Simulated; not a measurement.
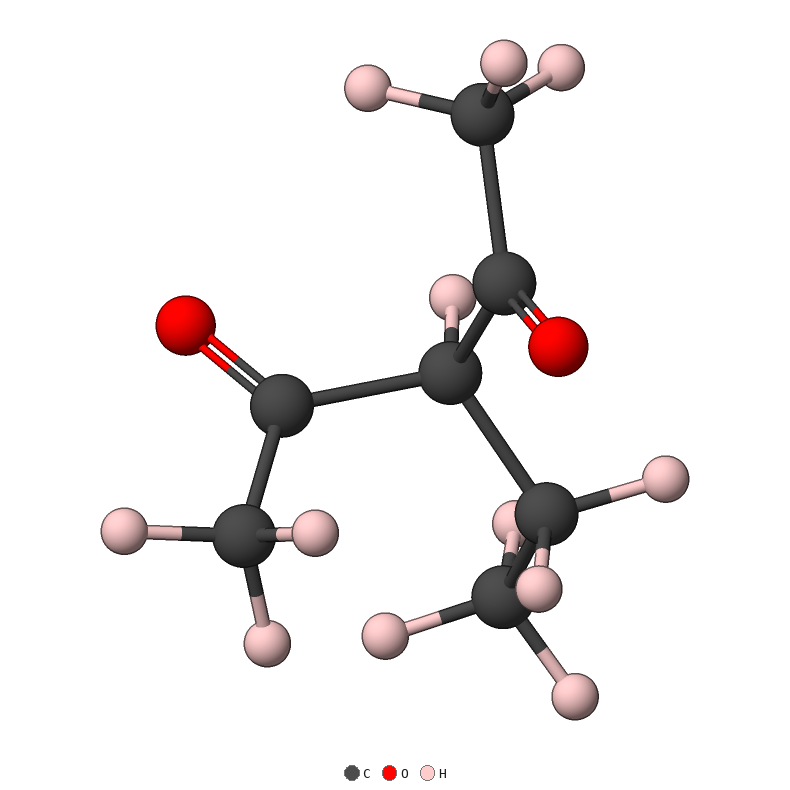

Simulated data, not a measurement (program: the program).

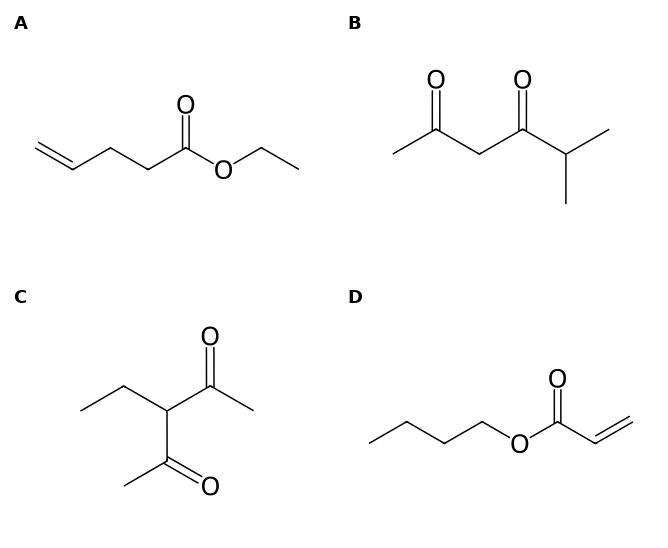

The first picture shows one of the molecules drawn in the second. Which?

C, `CCC(C(C)=O)C(C)=O`.

Timing: 4 timed runs behind this needed 19 to 68 s of wall time each, on one NVIDIA H100 GPU, with 4 to 5 threads of AMD EPYC 7R13. Shared hosts and GPUs; development build.
